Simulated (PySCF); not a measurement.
C$_{5}$H$_{10}$O$_{2}$ (SMILES CCCOC(C)=O)

```xyz
17

C    -2.8384   -0.1053   -0.0949
C    -1.4567    0.3651    0.3278
C    -0.3900   -0.0226   -0.6771
O     0.8898    0.4839   -0.3103
C     1.6247   -0.2655    0.5246
C     2.9316    0.4042    0.8338
O     1.2656   -1.3296    0.9550
H    -2.8770   -1.2023   -0.1899
H    -3.6018    0.1895    0.6400
H    -3.1323    0.3226   -1.0671
H    -1.4430    1.4609    0.4512
H    -1.1902   -0.0714    1.3036
H    -0.3322   -1.1178   -0.7747
H    -0.6031    0.4130   -1.6647
H     3.5335   -0.2420    1.4824
H     2.7444    1.3682    1.3298
H     3.4727    0.6194   -0.0992
```

Geometry: PBE0-D3(BJ)/def2-SVP.

The calculation used WP04/pcSseg-1, SCF density, in a chloroform solvent model, non-relativistic (PySCF).

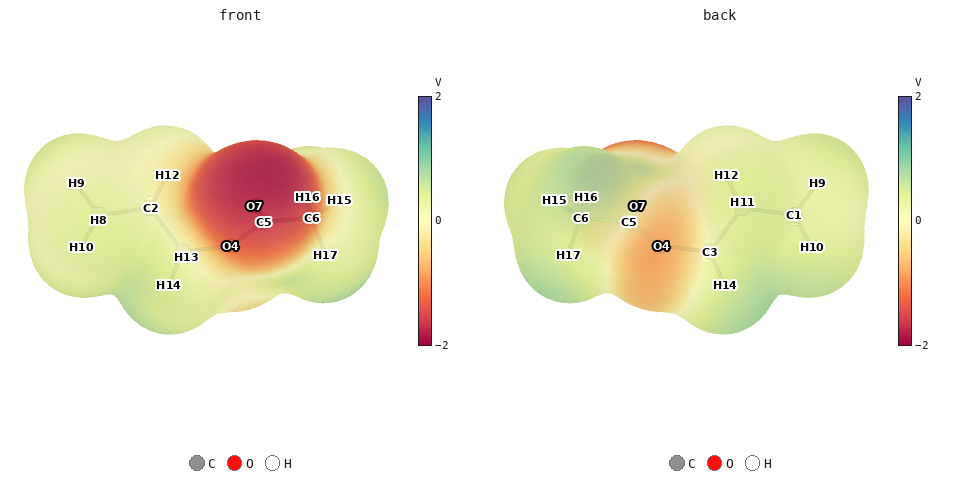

Figure 1. The molecular electrostatic potential painted on the density surface at 0.001 e/bohr³, seen from the front and from behind; the colour scale runs from red (negative) to blue (positive).

Where is the surface potential most negative and most positive?

Answer. The most negative region (about −1.8 V, or −42 kcal/mol for a unit charge) lies over O7, the most positive (about +0.8 V, or +18 kcal/mol for a unit charge) over H14, H16 and H17. O7 is a likely acceptor of a hydrogen bond.

How polar is the molecule by this calculation?

Answer. Its dipole moment is 2.26 D.

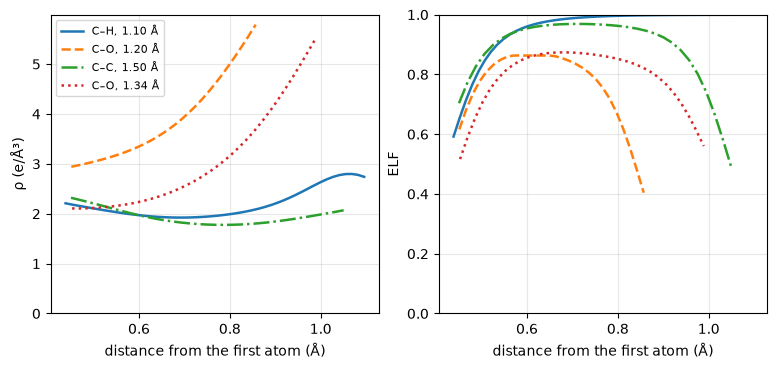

Figure 2. Electron density and ELF along straight lines between neighbouring atoms. The curves leave out the atomic cores.

What can be read from the curves?

Answer. C–H (1.10 Å): ρ at the midpoint is about 2 e/Å³; the ELF climbs to about 1 towards the hydrogen, as it does in any bond to H; a covalent bond by its length.
C–O (1.20 Å): ρ is about 3.4 e/Å³ halfway; the ELF peaks at about 0.85 between the atoms; a short, multiple covalent bond.
C–C (1.50 Å): ρ at the midpoint is about 1.8 e/Å³; the ELF peaks at about 0.95 between the atoms: a shared electron pair.
C–O (1.34 Å): ρ is about 2.4 e/Å³ halfway, with its minimum of 2.1 e/Å³ about 0.5 Å from C; the ELF peaks at about 0.85 between the atoms (a polar covalent bond).

Time and hardware: the WP04/pcSseg-1 NMR shielding run behind this (17 atoms in its input) took 34 s of wall time on one thread of Arm Neoverse V2, with a peak memory of 0.96 GiB. The host was shared, so the time is rough.
